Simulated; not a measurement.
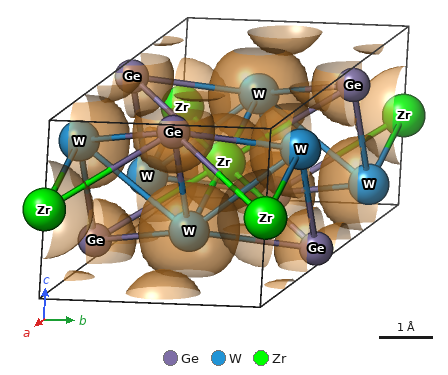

*ZrGe₂W₂. Isosurface of the valence electron density at 0.8 e/Å³ (orange), seen slightly off an axis. Sticks mark near contacts.*

Space group C2/m (the symbol depends on the tolerance); built by placing these elements on a known structure type; the SCF solution may not be the lowest one; the program warned that a starting moment wasn't kept; spin-polarised, but the moments vanished.

Level of theory: DFT, PAW plane waves, r2SCAN.

In a PAW calculation such maps are meaningful between the atoms, not at the nuclei.

Q: How is the density connected at this value?

A: At this value the density breaks into separate islands; it holds about 70 % of the electrons treated as valence (semicore included). It bridges none of the near contacts. It is pinched off along the shortest Ge–Ge (2.39 Å), Ge–W (2.53 Å), W–W (2.73 Å) and Zr–Ge (3.00 Å) contacts. On the grid the lowest density along these lines, outside the cores, is 0.5 e/Å³ (Ge–Ge, 2.39 Å), 0.47 e/Å³ (Ge–W, 2.53 Å), 0.47 e/Å³ (W–W, 2.73 Å) and 0.19 e/Å³ (Zr–Ge, 3.00 Å).

Q: What Bader charges does the calculation give?

A: Electrons move from Zr towards Ge. Bader charges: Ge −0.83, W +0.09 and Zr +1.48 e.

Cost: the run behind this (5 atoms in its input) took 34 min of wall time on 2 threads of Intel Xeon 6975P-C (Granite Rapids). Launch command: `dft run input.yaml --threads 2 --pin off --max-ram 4096MiB --backend cpu --events-out ev --progress --plain --runs-dir out`. The host was shared with other jobs. The program was a development build.
